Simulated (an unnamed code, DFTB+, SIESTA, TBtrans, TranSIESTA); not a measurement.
# Green-function transport: Ag chain with one bond drawn out by 0.8 Å, part 4 of 5

A study of how the conductance of Ag chain with one bond drawn out by 0.8 Å changes with the level of theory. The current runs along the third cell vector; the first and last atoms are layers of the leads.

SIESTA 5.4.2, TranSIESTA 5.4.2, TBtrans 5.4.2, the unnamed code and DFTB+ 25.1 with libNEGF; PBE, numerical atomic orbitals (DZP), PseudoDojo norm-conserving files converted to PSML; other levels are named step by step (the session's first sound run).

So far, transmission at the Fermi level: step 4 (transmission at zero bias, case PBE, DZP) 0.824; step 5 (unnamed code, PBE, case plane waves) 0.840; step 7 (bias 0.5 V) 0.815; step 9 (bias 1 V) 0.779.

## 11. Self-consistent junction, 0 V, case basis SZP

This step: PBE, numerical atomic orbitals (SZP), PseudoDojo norm-conserving files converted to PSML; open system by non-equilibrium Green functions (TranSIESTA 5.4.2).

Changed here: basis SZP. A smaller basis is cheaper as a rule and a larger one more complete; the conductance shows what that is worth. The electrode was run again at this level first.

File DEV.fdf:

```
SystemLabel DEV
NumberOfAtoms 10
NumberOfSpecies 1
%block ChemicalSpeciesLabel
  1 47 Ag
%endblock ChemicalSpeciesLabel
LatticeConstant 1.0 Ang
%block LatticeVectors
  9.000000 0.000000 0.000000
  0.000000 9.000000 0.000000
  0.000000 0.000000 27.400000
%endblock LatticeVectors
AtomicCoordinatesFormat Ang
%block AtomicCoordinatesAndAtomicSpecies
  4.500000 4.500000 1.330000 1
  4.500000 4.500000 3.990000 1
  4.500000 4.500000 6.650000 1
  4.500000 4.500000 9.310000 1
  4.500000 4.500000 11.970000 1
  4.500000 4.500000 15.430000 1
  4.500000 4.500000 18.090000 1
  4.500000 4.500000 20.750000 1
  4.500000 4.500000 23.410000 1
  4.500000 4.500000 26.070000 1
%endblock AtomicCoordinatesAndAtomicSpecies
XC.Functional GGA
XC.Authors PBE
PAO.BasisSize SZP
PAO.EnergyShift 0.01 Ry
PAO.SplitNorm 0.15
Mesh.Cutoff 300 Ry
ElectronicTemperature 300 K
Spin non-polarized
MaxSCFIterations 200
SCF.MustConverge true
SCF.DM.Tolerance 0.002
SCF.H.Tolerance 0.03 eV
TS.SCF.DM.Tolerance 0.0001
TS.SCF.H.Tolerance 2.205e-04 Ry
SCF.Mixer.Method Pulay
SCF.Mixer.Weight 0.1
SCF.Mixer.History 10
WriteMullikenPop 1
%block kgrid.MonkhorstPack
  1 0 0 0.0
  0 1 0 0.0
  0 0 6 0.0
%endblock kgrid.MonkhorstPack
%block TS.Elecs
  Left
  Right
%endblock TS.Elecs
%block TS.Elec.Left
  HS ELEC.TSHS
  DM-init bulk
  chemical-potential Left
  semi-inf-direction -A3
  electrode-position 1
  bulk true
  Eta 0.0001 eV
  Out-of-core true
  tbt.Out-of-core false
%endblock TS.Elec.Left
%block TS.Elec.Right
  HS ELEC.TSHS
  DM-init bulk
  chemical-potential Right
  semi-inf-direction +A3
  electrode-position end -1
  bulk true
  Eta 0.0001 eV
  Out-of-core true
  tbt.Out-of-core false
%endblock TS.Elec.Right
%block TS.ChemPots
  Left
  Right
%endblock TS.ChemPots
%block TS.ChemPot.Left
  mu V/2
  contour.eq
    begin
      C-Left
      T-Left
    end
%endblock TS.ChemPot.Left
%block TS.Contour.C-Left
  part circle
  from -110.0 eV + V/2 to -10 kT + V/2
  points 40
  method g-legendre
%endblock TS.Contour.C-Left
%block TS.Contour.T-Left
  part tail
  from prev to inf
  points 10
  method g-fermi
%endblock TS.Contour.T-Left
%block TS.ChemPot.Right
  mu -V/2
  contour.eq
    begin
      C-Right
      T-Right
    end
%endblock TS.ChemPot.Right
%block TS.Contour.C-Right
  part circle
  from -110.0 eV - V/2 to -10 kT - V/2
  points 40
  method g-legendre
%endblock TS.Contour.C-Right
%block TS.Contour.T-Right
  part tail
  from prev to inf
  points 10
  method g-fermi
%endblock TS.Contour.T-Right
TS.Elecs.Neglect.Principal true
TS.Contours.Eq.Pole 2.5 eV
%block TS.Contours.nEq
  neq
%endblock TS.Contours.nEq
%block TS.Contour.nEq.neq
  part line
  from -|V|/2 - 5 kT to |V|/2 + 5 kT
  delta 0.02 eV
  method mid-rule
%endblock TS.Contour.nEq.neq
Diag.ParallelOverK true
SaveElectrostaticPotential true
DM.UseSaveDM true
SolutionMethod transiesta
TS.Voltage 0 eV
TS.SCF.dQ.Converge false
TS.Contours.nEq.Eta 0.005 eV
```

The run is started by

```
> OMP_NUM_THREADS=1 siesta DEV.fdf > szp.scf0.out
```

The log of the run:

```text
[...]
initatomlists: Number of atoms, orbitals, and projectors:     10   130   180
siesta: k-grid: Number of k-points = 4
ts: Voltage                                         =    0.0000 Volts
Attempting to read DM, EDM from TSDE file... Failed...
Attempting to read DM from file... Failed...
InitMesh: MESH = 96 x 96 x 288 = 2654208
[...]
iscf     Eharris(eV)        E_KS(eV)     FreeEng(eV)     dDmax    Ef(eV) dHmax(eV)
[...]
ts-scf:    5   -50594.517049   -50594.518666   -50594.518666  0.001417 -3.583250  0.003353
[...]
ts-q:    75.565    56.582     0.412    56.582     0.412 -0.296E-01
ts-scf:    8   -50594.509818   -50594.512317   -50594.512317  0.000077 -3.583250  0.001478
[...]
SCF Convergence by DM+H criterion
max |DM_out - DM_in|         :     0.0000771971
max |H_out - H_in|      (eV) :     0.0014783884
     Q(TS) - Q(dev)          :    -0.0295927632
SCF cycle converged after 8 iterations
Total charge                  [Q]  :    189.97041
Excess charge                [dQ]  : -2.95928E-02
siesta:         Total =  -42143.085913
siesta:         Fermi =      -3.583250
dhscf: Vacuum level (max, mean) =    0.017027   -0.052019 eV
Job completed
```

Numbers from this step:

- orbitals: 130
- excess charge of the open region: -0.0296 e

The open region is not held to a fixed charge; it ends 0.030 electron under neutrality, which is small.

## 12. Transmission at zero bias, case basis SZP

This step: PBE, numerical atomic orbitals (SZP), PseudoDojo norm-conserving files converted to PSML; open system by non-equilibrium Green functions (TBtrans 5.4.2).

File TBT.fdf:

```
TS.Voltage 0 eV
%block TBT.k
  1 0 0 0.0
  0 1 0 0.0
  0 0 1 0.0
%endblock TBT.k
%block TBT.Contour.line
  from -2.0125 eV to 2.0125 eV
  delta 0.025 eV
  method mid-rule
%endblock TBT.Contour.line
TBT.T.Bulk true
TBT.DOS.Gf true
TBT.T.Eig 3
TBT.Elecs.Eta 0.0001 eV
TBT.DOS.A true
TBT.Current.Orb true
%include DEV.fdf
```

The run is started by

```
> OMP_NUM_THREADS=1 tbtrans TBT.fdf > szp.tbt0.out
```

The log of the run:

```text
[set-up: chosen lines alone; mixer, timer, moment and ruler lines and repeats of a warning are left out throughout]
                           *  WELCOME TO TBtrans  *
reinit: Reading from file TBT.fdf
reinit: System Label: DEV
tbt: Number of transport k-points = 1
tbt: Electronic temperature (reference)             =  300.0000 K
tbt: No applied bias
tbt:           >> Electrodes <<
tbt: >> Left
tbt:   Chemical shift                               =    0.000000 eV
tbt:   Electronic temperature                       =  300.000000 K
[...]
tbt:   Chemical shift                               =    0.000000 eV
tbt:   Electronic temperature                       =  300.000000 K
tbt:   Electrode self-energy imaginary Eta          =  0.1000E-03 eV
ts:              >> TBtrans contour <<
 Left principal cell is perfect!
 Right principal cell is perfect!
Region (4): [A]-device
  [ 4 -- 7 ]
  [ 1 -- 3 ]
  [ 4 -- 5 ]
  [ 8 -- 10 ]
  [ 6 -- 7 ]
Region (3): [TRI] device region
tbt: Estimated file size of DEV.TBT.nc: 1.230 MB
[...]
Currents (ensure entire Fermi function window):
Left -> Right, V [V] / I [A]:  0.00000     V /  0.00000     A
Left -> Right, V [V] / P [W]:  0.00000     V /  0.00000     W
```

One spin; set to 0 where a lead has no channel. Transmission against energy, zero at the Fermi level:

```
energy (eV)  transmission
    -2.0000         0.455
    -1.7500         0.497
    -1.5000         0.520
    -1.2500         0.602
    -1.0000             0
    -0.7500         0.374
    -0.5000         0.707
    -0.2500         0.819
     0.0000         0.855
     0.2500         0.869
     0.5000         0.878
     0.7500         0.888
     1.0000         0.900
     1.2500         0.914
     1.5000         0.930
     1.7500         0.948
     2.0000         0.966
```

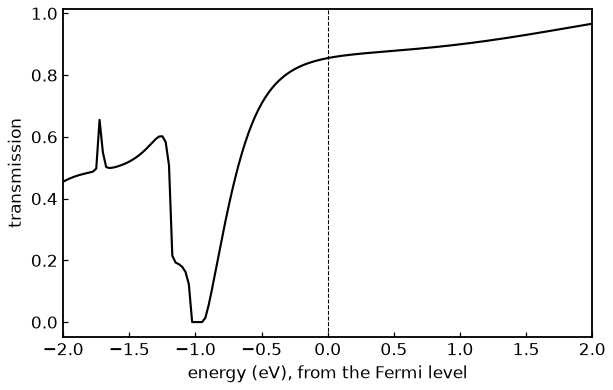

Transmission, plotted against energy.

The conductance is 0.855 G0, 3.7 % over that of the case PBE, DZP. At the Fermi level one eigenchannel carries it, with T = 0.85. By hand: Mott's formula S = −(π²k²T/3e) d ln T/dE has the factor 7.33 µV/K × eV at 300 K; T(−0.05 eV) = 0.8504 and T(+0.05 eV) = 0.8587 give a slope of 0.0977 per eV and S ≈ -0.716 µV/K, against -0.732 from the full integral.

## 13. The source contact, case DFTB, mio with added files

This step: DFTB with the mio-1-1 Slater-Koster set and added files for Ag, Si, Ga or As, self-consistent charges, non-equilibrium Green functions with a Poisson solver (DFTB+ 25.1 with libNEGF).

Changed here: DFTB, mio with added files. A cheaper Hamiltonian on the same geometry shows what the approximation costs. DFTB+ wants the junction with two more principal layers on either side as contacts, as in geo.gen. Each contact's Hamiltonian, charges and Fermi level come from a bulk run of its two layers; for a wire the k-points stand on the first axis by the program's rule. The drain runs alike.

File dftb_in.hsd:

```
Geometry = GenFormat {
  <<< "geo.gen"
}
Transport {
  Device {
    AtomRange = 1 10
    FirstLayerAtoms = 1 4 8
  }
  Contact {
    Id = "source"
    AtomRange = 11 16
  }
  Contact {
    Id = "drain"
    AtomRange = 17 22
  }
  Task = ContactHamiltonian {
    ContactId = "source"
  }
}
Hamiltonian = DFTB {
  SCC = Yes
  SccTolerance = 1e-05
  MaxSccIterations = 250
  Mixer = Broyden {
    MixingParameter = 0.05
  }
  SlaterKosterFiles = Type2FileNames {
    Prefix = "skf/"
    Separator = "-"
    Suffix = ".skf"
  }
  MaxAngularMomentum {
    Ag = "d"
  }
  TruncateSKRange = {
    SKMaxDistance [Angstrom] = 5.8
    HardCutoff = Yes
  }
  Filling = Fermi {
    Temperature [K] = 300
  }
  KPointsAndWeights = SupercellFolding {
    24 0 0
    0 1 0
    0 0 1
    0.5 0.0 0.0
  }
}
ParserOptions {
  ParserVersion = 14
}
```

File geo.gen:

```
22 C
  Ag
   1 1     4.500000     4.500000     1.330000
   2 1     4.500000     4.500000     3.990000
   3 1     4.500000     4.500000     6.650000
   4 1     4.500000     4.500000     9.310000
   5 1     4.500000     4.500000    11.970000
   6 1     4.500000     4.500000    15.430000
   7 1     4.500000     4.500000    18.090000
   8 1     4.500000     4.500000    20.750000
   9 1     4.500000     4.500000    23.410000
  10 1     4.500000     4.500000    26.070000
  11 1     4.500000     4.500000    -6.650000
  12 1     4.500000     4.500000    -3.990000
  13 1     4.500000     4.500000    -1.330000
  14 1     4.500000     4.500000   -14.630000
  15 1     4.500000     4.500000   -11.970000
  16 1     4.500000     4.500000    -9.310000
  17 1     4.500000     4.500000    28.730000
  18 1     4.500000     4.500000    31.390000
  19 1     4.500000     4.500000    34.050000
  20 1     4.500000     4.500000    36.710000
  21 1     4.500000     4.500000    39.370000
  22 1     4.500000     4.500000    42.030000
```

The run is started by

```
> OMP_NUM_THREADS=1 dftb+ > mio11.source.out
```

The log of the run:

```text
|  DFTB+ development version (commit: a23bfb2)
[...]
WARNING!
-> Artificially truncating the SK table, this is normally a bad idea!
[...]
WARNING!
-> Dipole printed for extended system : value printed is not well defined
[...]
Mode:                        Static calculation
Self consistent charges:     Yes
SCC-tolerance:                 0.100000E-04
Max. scc iterations:                    250
[...]
Electronic solver:           Relatively robust
Mixer:                       Broyden mixer
[...]
Included shells:            Ag:  s, p, d
[...]
***  Geometry step: 0
 iSCC Total electronic   Diff electronic      SCC error
[...]
1   -0.18724665E+02    0.00000000E+00    0.60396133E-13
Total Energy:                      -18.7246648213 H         -509.5241 eV
Extrapolated to 0K:                -18.7247844512 H         -509.5273 eV
Total Mermin free energy:          -18.7249040812 H         -509.5306 eV
[...]
shiftcont_source.bin written to file
```

This step gave:

- Fermi energy: -4.531 eV

## 14. Transmission at zero bias, case DFTB, mio with added files

Changed here: DFTB, mio with added files. A cheaper Hamiltonian on the same geometry shows what the approximation costs. The hoppings are cut so that a layer touches its neighbours alone. The energy range is centred on the contact run's Fermi level.

dftb_in.hsd: that of step 13 with these lines changed.

```diff
@@ -11,2 +11,4 @@
     AtomRange = 11 16
+    Potential [eV] = 0
+    Temperature [K] = 300
   }
@@ -15,6 +17,6 @@
     AtomRange = 17 22
+    Potential [eV] = 0
+    Temperature [K] = 300
   }
-  Task = ContactHamiltonian {
-    ContactId = "source"
-  }
+  Task = UploadContacts {}
 }
@@ -42,7 +44,25 @@
   }
-  KPointsAndWeights = SupercellFolding {
-    24 0 0
-    0 1 0
-    0 0 1
-    0.5 0.0 0.0
+  Electrostatics = Poisson {
+    PoissonBox [Angstrom] = 14.00 14.00 27.40
+    MinimalGrid [Angstrom] = 0.5 0.5 0.5
+    PoissonAccuracy = 1e-6
+    SavePotential = Yes
+  }
+  Solver = GreensFunction {
+    Delta = 1e-05
+    ContourPoints = 20 20
+    LowestEnergy [eV] = -40.0
+    RealAxisStep [eV] = 0.02
+    EnclosedPoles = 3
+  }
+}
+Analysis {
+  TunnelingAndDos {
+    EnergyRange [eV] = -6.5306 -2.5306
+    EnergyStep [eV] = 0.025
+    Delta = 1e-05
+    Region {
+      Atoms = 4:7
+      Label = "channel"
+    }
   }
```

geo.gen is that of step 13.

The run is started by

```
> OMP_NUM_THREADS=1 dftb+ > mio11.v0.out
```

The log of the run:

```text
|  DFTB+ development version (commit: a23bfb2)
[...]
WARNING!
-> Missing Fermi level - required to be set in solver block or read from a contact shift file
[...]
WARNING!
-> Missing Fermi level - required to be set in solver block or read from a contact shift file
[...]
WARNING!
-> Artificially truncating the SK table, this is normally a bad idea!
[...]
(negf_init) CONTACT INFO #1 "source"
[...]
Potential (with built-in):          0.0000000000 H            0.0000 eV
[...]
iSCC Total electronic   Diff electronic      SCC error
    7   -0.31182993E+02    0.32643244E-03    0.58624323E-03
[...]
Number of cycles executed =  4/ 60
[...]
iSCC Total electronic   Diff electronic      SCC error
    8   -0.31182971E+02    0.46820515E-03    0.23108844E-03
[...]
Number of cycles executed =  4/ 60
[...]
iSCC Total electronic   Diff electronic      SCC error
[...]
9   -0.31183019E+02    0.21433929E-04    0.89365473E-06
[...]
Total Energy:                      -31.1830185073 H         -848.5331 eV
[...]
CALCULATION OF COHERENT TRANSMISSION: 161 points  parallelized on 1 processes
  contacts:   1  2 current:    0.00000E+00 A
```

One spin. Transmission against energy, zero at the Fermi level:

| energy (eV) | transmission |
| --- | --- |
| -2.0000 | 0 |
| -1.7500 | 0 |
| -1.5000 | 0 |
| -1.2500 | 0 |
| -1.0000 | 1.8e-12 |
| -0.7500 | 0.409 |
| -0.5000 | 0.708 |
| -0.2500 | 0.766 |
| 0.0000 | 0.800 |
| 0.2500 | 0.832 |
| 0.5000 | 0.862 |
| 0.7500 | 0.890 |
| 1.0000 | 0.916 |
| 1.2500 | 0.939 |
| 1.5000 | 0.960 |
| 1.7500 | 0.978 |
| 2.0000 | 0.993 |

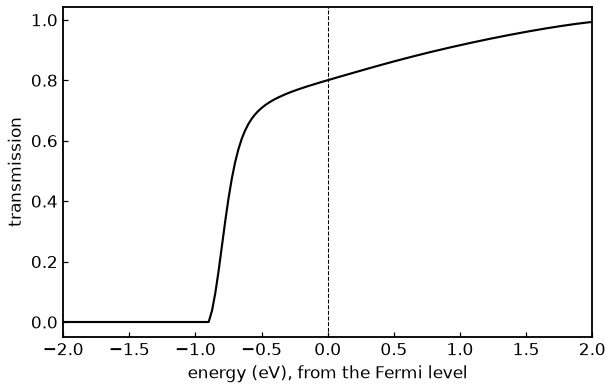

Transmission, plotted against energy.

The conductance is 0.800 G0, 2.9 % under that of the case PBE, DZP.

## 15. Transmission and current under bias, case DFTB, mio with added files, bias 0.5 V

dftb_in.hsd: that of step 14 with these lines changed.

```diff
@@ -11,3 +11,3 @@
     AtomRange = 11 16
-    Potential [eV] = 0
+    Potential [eV] = -0.25
     Temperature [K] = 300
@@ -17,3 +17,3 @@
     AtomRange = 17 22
-    Potential [eV] = 0
+    Potential [eV] = 0.25
     Temperature [K] = 300
@@ -57,2 +57,3 @@
   }
+  ReadInitialCharges = Yes
 }
```

geo.gen is that of step 14.

The run is started by

```
> OMP_NUM_THREADS=1 dftb+ > mio11.v0.5.out
```

The log of the run:

```text
|  DFTB+ development version (commit: a23bfb2)
[...]
WARNING!
-> Missing Fermi level - required to be set in solver block or read from a contact shift file
[...]
WARNING!
-> Missing Fermi level - required to be set in solver block or read from a contact shift file
[...]
WARNING!
-> Artificially truncating the SK table, this is normally a bad idea!
[...]
(negf_init) CONTACT INFO #1 "source"
[...]
Potential (with built-in):         -0.0091873311 H           -0.2500 eV
[...]
iSCC Total electronic   Diff electronic      SCC error
   12   -0.31174988E+02    0.39053857E-04    0.86346762E-04
[...]
Number of cycles executed =  3/ 60
[...]
iSCC Total electronic   Diff electronic      SCC error
   13   -0.31175009E+02    0.10721217E-03    0.35562425E-04
[...]
Number of cycles executed =  3/ 60
[...]
iSCC Total electronic   Diff electronic      SCC error
[...]
14   -0.31175020E+02   -0.20672603E-04    0.57441659E-05
[...]
Total Energy:                      -31.1750197340 H         -848.3154 eV
[...]
CALCULATION OF COHERENT TRANSMISSION: 161 points  parallelized on 1 processes
  contacts:   1  2 current:   -3.11619E-05 A
```

One spin; bias 0.5 V. Table of transmission by energy, zero at the mean Fermi level:

```
energy (eV)  transmission
    -2.0000             0
    -1.7500             0
    -1.5000             0
    -1.2500             0
    -1.0000        2.5e-9
    -0.7500        9.5e-4
    -0.6000         0.915
    -0.5000         0.730
    -0.2500         0.754
     0.0000         0.813
     0.2500         0.822
     0.5000         0.864
     0.7500         0.899
     1.0000         0.919
     1.2500         0.938
     1.5000         0.961
     1.7500         0.982
     2.0000         0.995
```

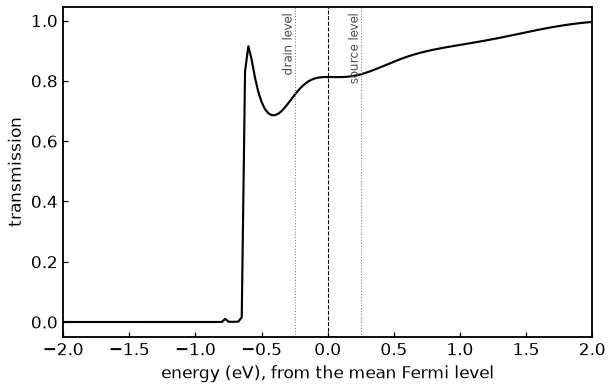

Transmission, plotted against energy.

The current is 31.2 μA for both spins, so I/V is 0.804 G0. In DFTB+ a contact's Potential is electrostatic, so its electron level is E_F less that, and the printed current has the other sign. By hand: Landauer's sum over the window from -0.25 to 0.25 eV: T at five even points is 0.754, 0.803, 0.813, 0.813, 0.822, Simpson's rule gives a mean of 0.805, and I ≈ 77.48 µS × 0.805 × 0.5 V = 31.2 μA, with sharp Fermi edges.

## 16. Transmission and current under bias, case DFTB, mio with added files, bias 1 V

dftb_in.hsd: that of step 15 with these lines changed.

```diff
@@ -11,3 +11,3 @@
     AtomRange = 11 16
-    Potential [eV] = -0.25
+    Potential [eV] = -0.5
     Temperature [K] = 300
@@ -17,3 +17,3 @@
     AtomRange = 17 22
-    Potential [eV] = 0.25
+    Potential [eV] = 0.5
     Temperature [K] = 300
```

geo.gen is that of step 15.

The run is started by

```
> OMP_NUM_THREADS=1 dftb+ > mio11.v1.out
```

The log of the run:

```text
|  DFTB+ development version (commit: a23bfb2)
[...]
WARNING!
-> Missing Fermi level - required to be set in solver block or read from a contact shift file
[...]
WARNING!
-> Missing Fermi level - required to be set in solver block or read from a contact shift file
[...]
WARNING!
-> Artificially truncating the SK table, this is normally a bad idea!
[...]
(negf_init) CONTACT INFO #1 "source"
[...]
Potential (with built-in):         -0.0183746623 H           -0.5000 eV
[...]
iSCC Total electronic   Diff electronic      SCC error
   17   -0.31138988E+02    0.10239362E-03    0.48719826E-04
[...]
Number of cycles executed =  3/ 60
[...]
iSCC Total electronic   Diff electronic      SCC error
   18   -0.31138992E+02   -0.47712297E-04    0.29679507E-04
[...]
Number of cycles executed =  3/ 60
[...]
iSCC Total electronic   Diff electronic      SCC error
[...]
19   -0.31139005E+02   -0.39170769E-05    0.20336026E-05
[...]
Total Energy:                      -31.1390048975 H         -847.3354 eV
[...]
CALCULATION OF COHERENT TRANSMISSION: 161 points  parallelized on 1 processes
  contacts:   1  2 current:   -5.46845E-05 A
```

One spin; bias 1 V. Transmission against energy, zero at the mean Fermi level:

| energy (eV) | transmission |
| --- | --- |
| -2.0000 | 0 |
| -1.7500 | 0 |
| -1.5000 | 0 |
| -1.2500 | 3.9e-12 |
| -1.0000 | 2.3e-7 |
| -0.7500 | 1.4e-4 |
| -0.5000 | 0.00159 |
| -0.2500 | 0.843 |
| -0.1750 | 0.926 |
| 0.0000 | 0.810 |
| 0.2500 | 0.782 |
| 0.5000 | 0.891 |
| 0.7500 | 0.931 |
| 1.0000 | 0.927 |
| 1.2500 | 0.939 |
| 1.5000 | 0.970 |
| 1.7500 | 0.993 |
| 2.0000 | 0.997 |

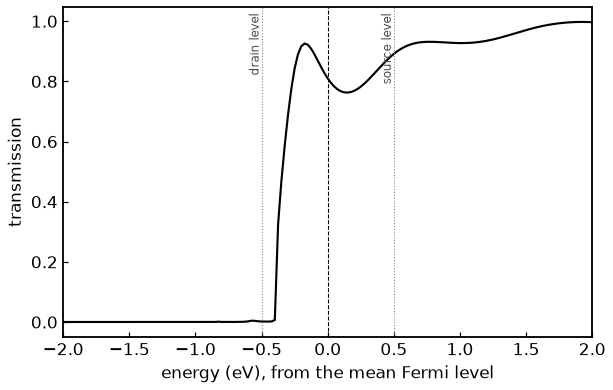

Transmission, plotted against energy.

The current is 54.7 μA for both spins, so I/V is 0.706 G0.

## 17. The I-V curve, case DFTB, mio with added files

Self-consistent under bias. Table of current through one cell, both spins by bias:

| bias (V) | current through one cell, both spins (μA) |
| --- | --- |
| 0.000 | 0 |
| 0.500 | 31.2 |
| 1.000 | 54.7 |

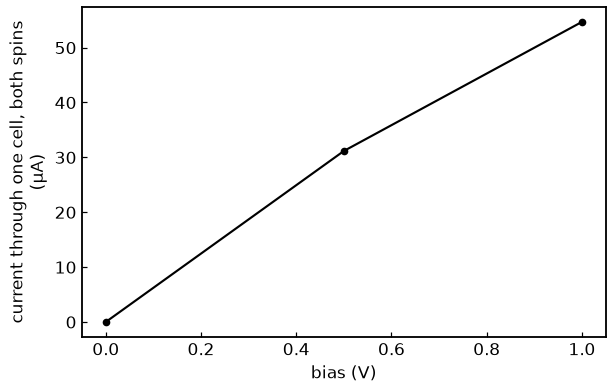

Current through one cell, both spins, plotted against bias.

(Part 4 of 5 ends here.)

[Logs are printed without paths, hosts, clocks, repeated set-up lines and the standing remarks that a program may print on its own settings, such as how far it seeks lower states.]

[Hosts, paths, dates, database ids (printed as entryN), source tags and the programs' standing remarks are cut or masked in the printed files.]

[The hand estimate by Mott's formula is printed only where it lies within 25 % of the full integral.]
